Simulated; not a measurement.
**Geometry relaxation, with input and output: NiSi32C32 (charge +2) (part 1 of 2)**

System: NiSi32C32 (defect cell, 65 atoms in the cell, total charge +2).
Method: DFT, PBEsol, PAW, plane waves.

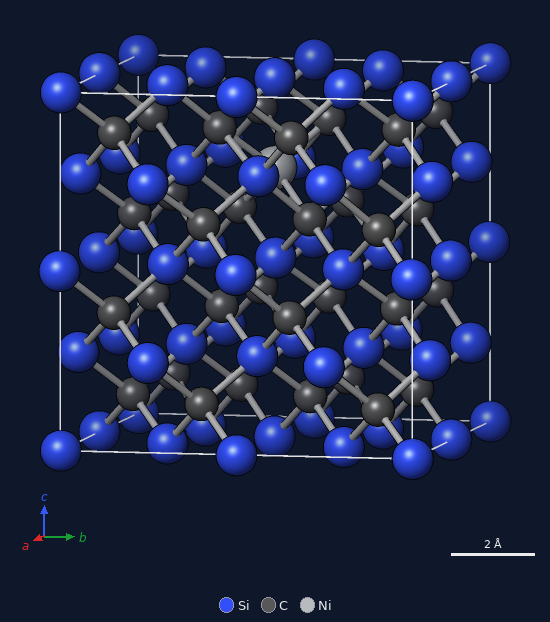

The input geometry (ball-and-stick view of the cell of the calculation, seen slightly off an axis). An atom can appear more than once, as a periodic image. Near neighbours in the periodic cell (some may lie outside the picture): Si has 4 C at 1.80 to 1.97 Å; C has 4 Si at 1.80 to 1.97 Å; C has 1 Ni at 1.89 to 1.92 Å and 4 Si at 1.84 to 1.93 Å; Ni has 4 C at 1.89 to 1.92 Å.

Input:
```yaml
crystal:
  lattice:
    - [8.713706, 0.000000, 0.000000]
    - [0.000000, 8.713706, 0.000000]
    - [0.000000, 0.000000, 8.713706]
  atoms:
    - { symbol: Si, position: [0.997407, 0.000806, 0.999673] }
    - { symbol: Si, position: [0.001656, 0.997806, 0.501222] }
    - { symbol: Si, position: [0.000125, 0.500629, 0.998660] }
    - { symbol: Si, position: [0.999668, 0.497626, 0.502013] }
    - { symbol: Si, position: [0.499723, 0.000514, 0.001686] }
    - { symbol: Si, position: [0.498970, 0.998858, 0.501181] }
    - { symbol: Si, position: [0.501475, 0.498710, 0.999094] }
    - { symbol: Si, position: [0.499599, 0.500559, 0.497889] }
    - { symbol: Si, position: [0.251109, 0.247198, 0.997005] }
    - { symbol: Si, position: [0.253409, 0.249766, 0.494367] }
    - { symbol: Si, position: [0.244712, 0.749910, 0.999790] }
    - { symbol: Si, position: [0.249951, 0.752705, 0.499000] }
    - { symbol: Si, position: [0.748005, 0.248192, 0.999556] }
    - { symbol: Si, position: [0.750734, 0.250331, 0.500455] }
    - { symbol: Si, position: [0.746833, 0.749574, 0.000955] }
    - { symbol: Si, position: [0.743704, 0.746822, 0.496482] }
    - { symbol: Si, position: [0.249857, 0.000485, 0.246005] }
    - { symbol: Si, position: [0.255034, 0.003769, 0.751576] }
    - { symbol: Si, position: [0.251622, 0.501426, 0.248382] }
    - { symbol: Si, position: [0.251687, 0.502310, 0.747939] }
    - { symbol: Si, position: [0.753406, 0.996349, 0.249616] }
    - { symbol: Si, position: [0.752096, 0.001945, 0.747771] }
    - { symbol: Si, position: [0.749604, 0.503934, 0.249447] }
    - { symbol: Si, position: [0.746456, 0.506420, 0.751157] }
    - { symbol: Si, position: [0.004304, 0.249175, 0.250986] }
    - { symbol: Si, position: [0.001878, 0.248308, 0.749372] }
    - { symbol: Si, position: [0.996974, 0.747852, 0.249867] }
    - { symbol: Si, position: [0.001811, 0.753301, 0.758665] }
    - { symbol: Si, position: [0.500602, 0.248328, 0.251700] }
    - { symbol: Si, position: [0.499188, 0.247551, 0.751054] }
    - { symbol: Si, position: [0.499120, 0.750941, 0.251972] }
    - { symbol: Si, position: [0.503175, 0.748148, 0.751480] }
    - { symbol: C, position: [0.119054, 0.126493, 0.126778] }
    - { symbol: C, position: [0.122864, 0.124322, 0.628798] }
    - { symbol: C, position: [0.124967, 0.623657, 0.127270] }
    - { symbol: C, position: [0.123126, 0.621975, 0.621207] }
    - { symbol: C, position: [0.628171, 0.124135, 0.122495] }
    - { symbol: C, position: [0.628186, 0.127813, 0.627452] }
    - { symbol: C, position: [0.624107, 0.627002, 0.127784] }
    - { symbol: C, position: [0.625165, 0.625415, 0.621458] }
    - { symbol: C, position: [0.375771, 0.375490, 0.127843] }
    - { symbol: C, position: [0.371800, 0.370933, 0.623919] }
    - { symbol: C, position: [0.373863, 0.875229, 0.124949] }
    - { symbol: C, position: [0.373853, 0.875651, 0.629018] }
    - { symbol: C, position: [0.870703, 0.372550, 0.125585] }
    - { symbol: C, position: [0.874350, 0.378416, 0.627618] }
    - { symbol: C, position: [0.872448, 0.874049, 0.121667] }
    - { symbol: C, position: [0.876839, 0.877851, 0.624029] }
    - { symbol: C, position: [0.378465, 0.126798, 0.374031] }
    - { symbol: C, position: [0.375358, 0.122338, 0.874982] }
    - { symbol: C, position: [0.372807, 0.626187, 0.379457] }
    - { symbol: C, position: [0.376635, 0.626162, 0.875643] }
    - { symbol: C, position: [0.874560, 0.124179, 0.374834] }
    - { symbol: C, position: [0.871843, 0.124766, 0.876692] }
    - { symbol: C, position: [0.868844, 0.622184, 0.372067] }
    - { symbol: C, position: [0.867926, 0.626749, 0.873920] }
    - { symbol: C, position: [0.125821, 0.376517, 0.373839] }
    - { symbol: C, position: [0.123172, 0.376644, 0.875168] }
    - { symbol: C, position: [0.120429, 0.875705, 0.375885] }
    - { symbol: C, position: [0.123588, 0.873978, 0.874143] }
    - { symbol: C, position: [0.622826, 0.375243, 0.373716] }
    - { symbol: C, position: [0.628007, 0.370065, 0.872013] }
    - { symbol: C, position: [0.621374, 0.873130, 0.377712] }
    - { symbol: C, position: [0.623897, 0.878479, 0.877375] }
    - { symbol: Ni, position: [0.498601, 0.498814, 0.749171] }
  symmetry: { detect: false }
kpoints:
  mp_grid: { grid: [1, 1, 1], shift: [0.25, 0.25, 0.25] }
hamiltonian:
  xc: pbesol
total_charge: 2
scf:
  occupations: { method: fermi_dirac, width: 0.01 }
relax:
  f_tol: 0.03
  max_steps: 80
  escape_saddle: false
  adjacent_minimum: "off"
output:
  forces: true
  eigenvalues: true
  populations: true
  charged_corrections: { epsilon: 9.7 }
```

Launch command:
```bash
dft run in.yaml --threads 4 --pin off --max-ram 42750MiB --runs-dir r --events-out ev --progress --plain --backend cuda --devices 0, --max-vram 37GiB
```

The program's output:
```
Pseudopotentials: kind: paw
Functional definition: PBEsol
  exchange = pbesol_x
  correlation = pbesol_c
Crystal: 65 atoms, lattice volume = 661.620 Å³
Basis set: ecut = 420 eV, 13037 PW (Γ), exchange–correlation on 120×120×120 points (8 copies of the dense FFT grid, shifted against one another)
Bands: 201, of which v1, the nominal top of the filled ones, is band 136 counted from 1 (135 counted from 0)
Symmetry: 1 space group operations
k-points: 1
Non-local potential: Si, projectors of the file, l = 0: 2, l = 1: 2, l = 2: 2
Non-local potential: C, projectors of the file, l = 0: 2, l = 1: 2, l = 2: 1
Non-local potential: Ni, projectors of the file, l = 0: 3, l = 1: 2, l = 2: 3, l = 3: 1
PAW form: soft (Blöchl's): semilocal exchange-correlation on the pseudo side does not see the compensation charge
PAW frozen core: Si, regenerated for the run's functional, and the local potential with it (the file was generated under x = pbe(κ = 0.804, μ = 0.2195149727645171), c = pbe(β = 0.06672455060314922))
PAW frozen core: C, regenerated for the run's functional, and the local potential with it (the file was generated under x = pbe(κ = 0.804, μ = 0.2195149727645171), c = pbe(β = 0.06672455060314922))
PAW frozen core: Ni, regenerated for the run's functional, and the local potential with it (the file was generated under x = pbe(κ = 0.804, μ = 0.2195149727645171), c = pbe(β = 0.06672455060314922))
PAW one-centre angular grid: Si, 110 points (default); XC on 64 Gauss nodes
PAW one-centre angular grid: C, 110 points (default); XC on 64 Gauss nodes
PAW one-centre angular grid: Ni, 590 points (default); XC on 64 Gauss nodes
Initial density: superposition of atomic densities (neutral atoms scaled as one to the charged cell's electrons: chi_scale 0, normalization atom), corrected by the library's trained network
Initial wavefunctions: pseudopotential atomic-orbital guess
Functional: x = pbesol(κ = 0.804, μ = 0.12345679012345678), c = pbesol(β = 0.046)
SCF iter   1: F=—  HF=-33619.502638 eV  |F-HF|=—  |Δ(HF+E_count)|=         —  Δρ=4.16e-2  dr2=1.27e1  ethr=1.77e-3  ⟨swp⟩=6.0  Hψ=908  notcnv=0  defer=28
preconditioner: auto → Resta (q_TF=auto, 2.353 Å⁻¹)  ε∞=4.9  [insulator: Δε(μ)=0.105 eV  Ē_g=11.808 eV  σ=0.010 eV  W_gap=0.99  n_scr=146 (ndim 8)  ℏωp=23.5 eV  f_vac=0.000  D(μ)=2.11/eV (n_scr^D=6)  ε∞_Penn≈4.9]
SCF iter   2: F=—  HF=-33618.270542 eV  |F-HF|=—  |Δ(HF+E_count)|=    1.23e0  Δρ=2.02e-2  dr2=1.45e0  ethr=1.77e-3  ⟨swp⟩=3.0  Hψ=381  notcnv=0  defer=58
SCF iter   3: F=—  HF=-33618.071334 eV  |F-HF|=—  |Δ(HF+E_count)|=   1.99e-1  Δρ=7.68e-3  dr2=8.15e-1  ethr=5.32e-4  ⟨swp⟩=2.0  Hψ=286  notcnv=0  defer=58
SCF iter   4: F=—  HF=-33618.017227 eV  |F-HF|=—  |Δ(HF+E_count)|=   5.41e-2  Δρ=7.68e-3  dr2=2.72e-1  ethr=3.00e-4  ⟨swp⟩=2.0  Hψ=238  notcnv=0  defer=58
SCF iter   5: F=—  HF=-33618.008665 eV  |F-HF|=—  |Δ(HF+E_count)|=   8.56e-3  Δρ=5.14e-3  dr2=1.45e-1  ethr=9.99e-5  ⟨swp⟩=1.0  Hψ=143  notcnv=0  defer=58
SCF iter   6: F=—  HF=-33618.000505 eV  |F-HF|=—  |Δ(HF+E_count)|=   8.16e-3  Δρ=1.47e-3  dr2=8.21e-3  ethr=5.35e-5  ⟨swp⟩=2.0  Hψ=149  notcnv=0  defer=58
SCF iter   7: F=—  HF=-33618.001034 eV  |F-HF|=—  |Δ(HF+E_count)|=   5.29e-4  Δρ=6.51e-4  dr2=3.64e-3  ethr=3.02e-6  ⟨swp⟩=2.0  Hψ=286  notcnv=0  defer=58
SCF iter   8: F=—  HF=-33618.000845 eV  |F-HF|=—  |Δ(HF+E_count)|=   1.89e-4  Δρ=3.14e-4  dr2=8.48e-4  ethr=1.34e-6  ⟨swp⟩=1.0  Hψ=143  notcnv=0  defer=58
SCF iter   9: F=-33618.000789 eV  HF=-33618.000791 eV  |F-HF|=2.24e-6  |Δ(HF+E_count)|=   5.46e-5  Δρ=2.51e-5  dr2=3.41e-6  ethr=8.27e-9  ⟨swp⟩=14.0  Hψ=1206  notcnv=0
SCF 1 converged in 9 iterations: F = -33618.000789 eV  dr2 = 3.41e-6
  greatest PAW one-centre occupation: 1.002 electrons in one spin orbital (limit 2), on the Ni atom at site 64 (counted from 0), in its partial waves of l = 1
relax step   1: F+E_penalty+E_count = -33618.00078851 eV  Δ(F+E_penalty+E_count) = +0.000e0 eV  max|allowed force component| = 3.922e0 eV/Å  Δτ_max = 0.0000 Å  (9 SCF iters, dr2 threshold 2.25e-5 eV, accepted)
Initial density: handed on by an earlier stage of this run
Initial wavefunctions: those handed on with the density
iter 1 solved again at ethr=5.54e-4 eV; its pass at ethr=3.10e-3 eV (dr2=1.51e0 eV) is discarded
SCF iter   1: F=—  HF=-33619.868132 eV  |F-HF|=—  |Δ(HF+E_count)|=         —  Δρ=1.21e-2  dr2=1.53e0  ethr=5.54e-4  ⟨swp⟩=1.0  Hψ=589  notcnv=0  defer=58
preconditioner: auto → Kerker (q_TF=auto, 2.353 Å⁻¹)  [metal: Δε(μ)=0.011 eV  Ē_g=11.795 eV  σ=0.010 eV  W_gap=0.27  n_scr=146 (ndim 8)  ℏωp=23.5 eV  f_vac=0.000  D(μ)=92.64/eV (n_scr^D=1364)]
SCF iter   2: F=—  HF=-33619.737396 eV  |F-HF|=—  |Δ(HF+E_count)|=   1.31e-1  Δρ=5.92e-3  dr2=3.93e-1  ethr=5.54e-4  ⟨swp⟩=2.0  Hψ=149  notcnv=0  defer=58
SCF iter   3: F=—  HF=-33619.708266 eV  |F-HF|=—  |Δ(HF+E_count)|=   2.91e-2  Δρ=9.36e-3  dr2=3.15e-1  ethr=1.44e-4  ⟨swp⟩=2.0  Hψ=286  notcnv=0  defer=58
preconditioner: auto → Resta (q_TF=auto, 2.353 Å⁻¹)  ε∞=5.0  [insulator: Δε(μ)=0.034 eV  Ē_g=11.793 eV  σ=0.010 eV  W_gap=0.70  n_scr=146 (ndim 8)  ℏωp=23.5 eV  f_vac=0.000  D(μ)=51.42/eV (n_scr^D=618)  ε∞_Penn≈5.0]
SCF iter   4: F=—  HF=-33619.674623 eV  |F-HF|=—  |Δ(HF+E_count)|=   3.36e-2  Δρ=1.16e-3  dr2=6.90e-3  ethr=1.16e-4  ⟨swp⟩=2.0  Hψ=149  notcnv=0  defer=58
SCF iter   5: F=—  HF=-33619.674514 eV  |F-HF|=—  |Δ(HF+E_count)|=   1.09e-4  Δρ=9.84e-4  dr2=3.27e-3  ethr=2.54e-6  ⟨swp⟩=2.0  Hψ=344  notcnv=0  defer=58
SCF iter   6: F=—  HF=-33619.674134 eV  |F-HF|=—  |Δ(HF+E_count)|=   3.80e-4  Δρ=4.61e-4  dr2=6.38e-4  ethr=1.20e-6  ⟨swp⟩=1.0  Hψ=143  notcnv=0  defer=58
SCF iter   7: F=-33619.674021 eV  HF=-33619.674040 eV  |F-HF|=1.90e-5  |Δ(HF+E_count)|=   9.37e-5  Δρ=7.83e-5  dr2=4.21e-5  ethr=3.68e-8  ⟨swp⟩=13.0  Hψ=1179  notcnv=0
SCF 2 converged in 7 iterations: F = -33619.674021 eV  dr2 = 4.21e-5
relax step   2: F+E_penalty+E_count = -33619.67402120 eV  Δ(F+E_penalty+E_count) = -1.673e0 eV  max|allowed force component| = 2.071e0 eV/Å  Δτ_max = 0.0765 Å  (7 SCF iters, dr2 threshold 1.00e-4 eV, accepted)
preconditioner: auto → Resta (q_TF=auto, 2.353 Å⁻¹)  ε∞=5.0  [insulator: Δε(μ)=0.112 eV  Ē_g=11.758 eV  σ=0.010 eV  W_gap=0.99  n_scr=146 (ndim 8)  ℏωp=23.5 eV  f_vac=0.000  D(μ)=1.48/eV (n_scr^D=0)  ε∞_Penn≈5.0]
relax step   3: F+E_penalty+E_count = -33620.21382811 eV  Δ(F+E_penalty+E_count) = -5.398e-1 eV  max|allowed force component| = 8.629e-1 eV/Å  Δτ_max = 0.2000 Å  (8 SCF iters, dr2 threshold 1.00e-4 eV, accepted)
preconditioner: auto → Resta (q_TF=auto, 2.353 Å⁻¹)  ε∞=5.0  [insulator: Δε(μ)=0.029 eV  Ē_g=11.765 eV  σ=0.010 eV  W_gap=0.62  n_scr=146 (ndim 8)  ℏωp=23.5 eV  f_vac=0.000  D(μ)=61.97/eV (n_scr^D=750)  ε∞_Penn≈5.0]
preconditioner: auto → Kerker (q_TF=auto, 2.353 Å⁻¹)  [metal: Δε(μ)=0.016 eV  Ē_g=11.759 eV  σ=0.010 eV  W_gap=0.38  n_scr=146 (ndim 8)  ℏωp=23.5 eV  f_vac=0.000  D(μ)=85.41/eV (n_scr^D=1236)]
preconditioner: auto → Resta (q_TF=auto, 2.353 Å⁻¹)  ε∞=5.0  [insulator: Δε(μ)=0.028 eV  Ē_g=11.760 eV  σ=0.010 eV  W_gap=0.61  n_scr=146 (ndim 8)  ℏωp=23.5 eV  f_vac=0.000  D(μ)=62.56/eV (n_scr^D=750)  ε∞_Penn≈5.0]
relax step   4: F+E_penalty+E_count = -33620.30611769 eV  Δ(F+E_penalty+E_count) = -9.229e-2 eV  max|allowed force component| = 3.284e-1 eV/Å  Δτ_max = 0.1822 Å  (8 SCF iters, dr2 threshold 1.00e-4 eV, accepted)
preconditioner: auto → Resta (q_TF=auto, 2.353 Å⁻¹)  ε∞=5.0  [insulator: Δε(μ)=0.119 eV  Ē_g=11.755 eV  σ=0.010 eV  W_gap=0.99  n_scr=146 (ndim 8)  ℏωp=23.5 eV  f_vac=0.000  D(μ)=1.02/eV (n_scr^D=0)  ε∞_Penn≈5.0]
relax step   5: F+E_penalty+E_count = -33620.23828066 eV  Δ(F+E_penalty+E_count) = +6.784e-2 eV  max|allowed force component| = 6.269e-1 eV/Å  Δτ_max = 0.1624 Å  (7 SCF iters, dr2 threshold 1.56e-5 eV, rejected (line search))
preconditioner: auto → Kerker (q_TF=auto, 2.353 Å⁻¹)  [metal: Δε(μ)=0.018 eV  Ē_g=11.764 eV  σ=0.010 eV  W_gap=0.41  n_scr=146 (ndim 8)  ℏωp=23.5 eV  f_vac=0.000  D(μ)=82.95/eV (n_scr^D=1212)]
preconditioner: auto → Resta (q_TF=auto, 2.353 Å⁻¹)  ε∞=5.0  [insulator: Δε(μ)=0.038 eV  Ē_g=11.763 eV  σ=0.010 eV  W_gap=0.74  n_scr=146 (ndim 8)  ℏωp=23.5 eV  f_vac=0.000  D(μ)=44.70/eV (n_scr^D=460)  ε∞_Penn≈5.0]
relax step   6: F+E_penalty+E_count = -33620.35244670 eV  Δ(F+E_penalty+E_count) = -4.633e-2 eV  max|allowed force component| = 1.041e-1 eV/Å  Δτ_max = 0.0792 Å  (9 SCF iters, accepted)
preconditioner: auto → Resta (q_TF=auto, 2.353 Å⁻¹)  ε∞=5.0  [insulator: Δε(μ)=0.170 eV  Ē_g=11.753 eV  σ=0.010 eV  W_gap=1.00  n_scr=146 (ndim 8)  ℏωp=23.5 eV  f_vac=0.000  D(μ)=0.08/eV (n_scr^D=0)  ε∞_Penn≈5.0]
relax step   7: F+E_penalty+E_count = -33620.35828834 eV  Δ(F+E_penalty+E_count) = -5.842e-3 eV  max|allowed force component| = 3.094e-1 eV/Å  Δτ_max = 0.1000 Å  (6 SCF iters, dr2 threshold 1.09e-6 eV, accepted)
preconditioner: auto → Resta (q_TF=auto, 2.353 Å⁻¹)  ε∞=5.0  [insulator: Δε(μ)=0.073 eV  Ē_g=11.755 eV  σ=0.010 eV  W_gap=0.95  n_scr=146 (ndim 8)  ℏωp=23.5 eV  f_vac=0.000  D(μ)=9.92/eV (n_scr^D=56)  ε∞_Penn≈5.0]
relax step   8: F+E_penalty+E_count = -33620.36817943 eV  Δ(F+E_penalty+E_count) = -9.891e-3 eV  max|allowed force component| = 9.908e-2 eV/Å  Δτ_max = 0.0492 Å  (6 SCF iters, dr2 threshold 9.63e-6 eV, accepted)
preconditioner: auto → Resta (q_TF=auto, 2.353 Å⁻¹)  ε∞=5.0  [insulator: Δε(μ)=0.177 eV  Ē_g=11.752 eV  σ=0.010 eV  W_gap=1.00  n_scr=146 (ndim 8)  ℏωp=23.5 eV  f_vac=0.000  D(μ)=0.06/eV (n_scr^D=0)  ε∞_Penn≈5.0]
relax step   9: F+E_penalty+E_count = -33620.34950909 eV  Δ(F+E_penalty+E_count) = +1.867e-2 eV  max|allowed force component| = 3.585e-1 eV/Å  Δτ_max = 0.0289 Å  (6 SCF iters, dr2 threshold 1.01e-6 eV, rejected (line search))
preconditioner: auto → Resta (q_TF=auto, 2.353 Å⁻¹)  ε∞=5.0  [insulator: Δε(μ)=0.113 eV  Ē_g=11.753 eV  σ=0.010 eV  W_gap=0.99  n_scr=146 (ndim 8)  ℏωp=23.5 eV  f_vac=0.000  D(μ)=1.43/eV (n_scr^D=0)  ε∞_Penn≈5.0]
SCF iter   6: F=-33620.372480 eV  HF=-33620.372481 eV  |F-HF|=4.86e-8  |Δ(HF+E_count)|=   2.14e-7  Δρ=3.43e-6  dr2=9.87e-8  ethr=3.68e-11  ⟨swp⟩=11.0  Hψ=1157  notcnv=0
SCF 10 converged in 6 iterations: F = -33620.372480 eV  dr2 = 9.87e-8
relax step  10: F+E_penalty+E_count = -33620.37248048 eV  Δ(F+E_penalty+E_count) = -4.301e-3 eV  max|allowed force component| = 4.349e-2 eV/Å  Δτ_max = 0.0141 Å  (6 SCF iters, accepted)
SCF iter   1: F=—  HF=-33620.374693 eV  |F-HF|=—  |Δ(HF+E_count)|=         —  Δρ=1.14e-3  dr2=6.89e-3  ethr=1.39e-5  ⟨swp⟩=3.0  Hψ=374  notcnv=0  defer=58
preconditioner: auto → Resta (q_TF=auto, 2.353 Å⁻¹)  ε∞=5.0  [insulator: Δε(μ)=0.133 eV  Ē_g=11.751 eV  σ=0.010 eV  W_gap=1.00  n_scr=146 (ndim 8)  ℏωp=23.5 eV  f_vac=0.000  D(μ)=0.51/eV (n_scr^D=0)  ε∞_Penn≈5.0]
SCF iter   2: F=—  HF=-33620.373395 eV  |F-HF|=—  |Δ(HF+E_count)|=   1.30e-3  Δρ=3.97e-4  dr2=8.86e-4  ethr=2.53e-6  ⟨swp⟩=2.0  Hψ=233  notcnv=0  defer=58
SCF iter   3: F=—  HF=-33620.372408 eV  |F-HF|=—  |Δ(HF+E_count)|=   9.87e-4  Δρ=1.23e-4  dr2=6.40e-5  ethr=3.26e-7  ⟨swp⟩=2.0  Hψ=278  notcnv=0  defer=58
SCF iter   4: F=—  HF=-33620.372567 eV  |F-HF|=—  |Δ(HF+E_count)|=   1.60e-4  Δρ=3.03e-5  dr2=3.62e-6  ethr=2.35e-8  ⟨swp⟩=2.0  Hψ=279  notcnv=0  defer=58
SCF iter   5: F=—  HF=-33620.372567 eV  |F-HF|=—  |Δ(HF+E_count)|=   3.12e-7  Δρ=7.77e-6  dr2=2.69e-7  ethr=1.33e-9  ⟨swp⟩=2.0  Hψ=279  notcnv=0  defer=58
SCF iter   6: F=-33620.372567 eV  HF=-33620.372567 eV  |F-HF|=1.30e-8  |Δ(HF+E_count)|=   5.46e-8  Δρ=2.13e-6  dr2=2.49e-8  ethr=3.68e-11  ⟨swp⟩=11.0  Hψ=1003  notcnv=0
SCF 11 converged in 6 iterations: F = -33620.372567 eV  dr2 = 2.49e-8
relax step  11: F+E_penalty+E_count = -33620.37256708 eV  Δ(F+E_penalty+E_count) = -8.661e-5 eV  max|allowed force component| = 5.045e-2 eV/Å  Δτ_max = 0.0099 Å  (6 SCF iters, accepted)
SCF iter   1: F=—  HF=-33620.374207 eV  |F-HF|=—  |Δ(HF+E_count)|=         —  Δρ=3.59e-4  dr2=1.03e-3  ethr=4.82e-6  ⟨swp⟩=3.0  Hψ=371  notcnv=0  defer=58
preconditioner: auto → Resta (q_TF=auto, 2.353 Å⁻¹)  ε∞=5.0  [insulator: Δε(μ)=0.122 eV  Ē_g=11.752 eV  σ=0.010 eV  W_gap=1.00  n_scr=146 (ndim 8)  ℏωp=23.5 eV  f_vac=0.000  D(μ)=0.91/eV (n_scr^D=0)  ε∞_Penn≈5.0]
SCF iter   2: F=—  HF=-33620.373972 eV  |F-HF|=—  |Δ(HF+E_count)|=   2.35e-4  Δρ=1.47e-4  dr2=1.66e-4  ethr=3.78e-7  ⟨swp⟩=1.0  Hψ=232  notcnv=0  defer=58
SCF iter   3: F=—  HF=-33620.373912 eV  |F-HF|=—  |Δ(HF+E_count)|=   6.04e-5  Δρ=3.45e-5  dr2=6.65e-6  ethr=6.12e-8  ⟨swp⟩=2.0  Hψ=241  notcnv=0  defer=58
SCF iter   4: F=—  HF=-33620.373340 eV  |F-HF|=—  |Δ(HF+E_count)|=   5.72e-4  Δρ=1.10e-5  dr2=7.19e-7  ethr=2.44e-9  ⟨swp⟩=2.0  Hψ=279  notcnv=0  defer=58
iter 5 did not close the SCF: its close was put off for the readings that it lacked (scf_convergence_deferred on its scf_iter line)
SCF iter   5: F=-33620.373340 eV  HF=-33620.373340 eV  |F-HF|=6.20e-8  |Δ(HF+E_count)|=   1.46e-7  Δρ=3.71e-6  dr2=8.12e-8  ethr=2.64e-10  ⟨swp⟩=2.0  Hψ=279  notcnv=0  defer=58
SCF iter   6: F=-33620.373340 eV  HF=-33620.373340 eV  |F-HF|=2.71e-9  |Δ(HF+E_count)|=   1.81e-8  Δρ=1.01e-6  dr2=4.89e-9  ethr=2.99e-11  ⟨swp⟩=7.0  Hψ=910  notcnv=0
SCF 12 converged in 6 iterations: F = -33620.373340 eV  dr2 = 4.89e-9
relax step  12: F+E_penalty+E_count = -33620.37334032 eV  Δ(F+E_penalty+E_count) = -7.732e-4 eV  max|allowed force component| = 1.883e-2 eV/Å  Δτ_max = 0.0030 Å  (6 SCF iters, accepted)
```

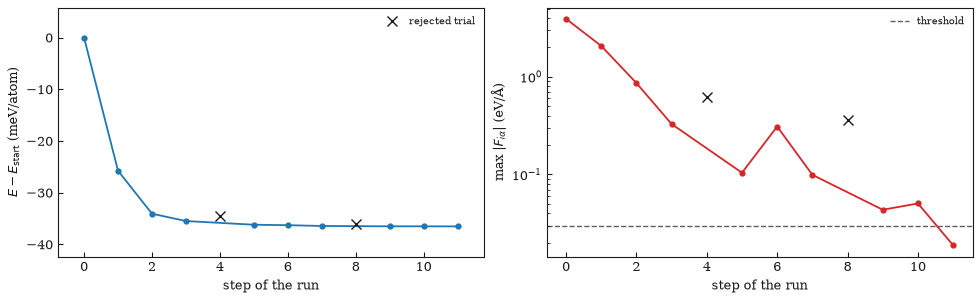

Progress of the relaxation, step by step (the first geometry is step 0 here and step 1 in the log).

Run time: the PBEsol relaxation behind this (65 atoms in its input) took 13 s of wall time on one NVIDIA H100 GPU, with 4 threads of AMD EPYC 7R13. The host was shared, and the program was a development build.
